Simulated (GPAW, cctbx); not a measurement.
# Structure factors of Ir₂P by PBE, LDA and RPBE

Ir₂P (space group Fm3̄m, No. 225), with a = 5.588 Å. The same cell was run with PBE, LDA and RPBE in GPAW, and the bars show how far three structure factors of the conventional cell lie from those by PBE. The cell and the atoms were relaxed with PBE first. Core electrons are frozen as in free atoms.

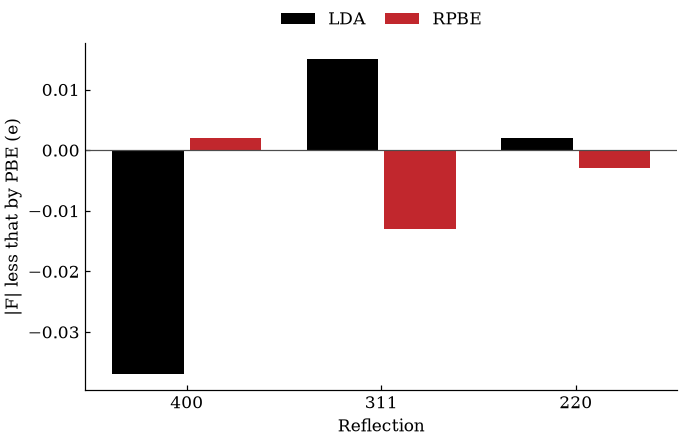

| functional | F(400) (e) | F(311) (e) | F(220) (e) |
| --- | --- | --- | --- |
| PBE | 461.639 | 33.914 | 525.152 |
| LDA | 461.602 | 33.929 | 525.154 |
| RPBE | 461.641 | 33.901 | 525.149 |

The largest difference is −0.037 e, by LDA on 400. For comparison, bonding itself changes |F| of 400 by −0.895 e with PBE, so the choice of functional is a small correction to it.

Values given without a source come from calculations.

What the underlying runs cost (PIr2), all on 1 thread of Intel Xeon at 2.80GHz (Skylake/Cascade Lake), shared host:

| program | run | level | atoms | k-mesh | cutoff | runs | wall time |
| --- | --- | --- | --- | --- | --- | --- | --- |
| GPAW | SCF and density | PBE | 3 | 7×7×7 | 450 eV | 1 | 22 s |
| cctbx | structure factors | – | – | – | – | 3 | 0.41 to 0.6 s each |
| GPAW | SCF and density | LDA | 3 | 7×7×7 | 450 eV | 1 | 16 s |
| GPAW | SCF and density | RPBE | 3 | 7×7×7 | 450 eV | 1 | 17 s |

Each time is that of one step. Some steps read the files of earlier runs, which need not all be listed here.
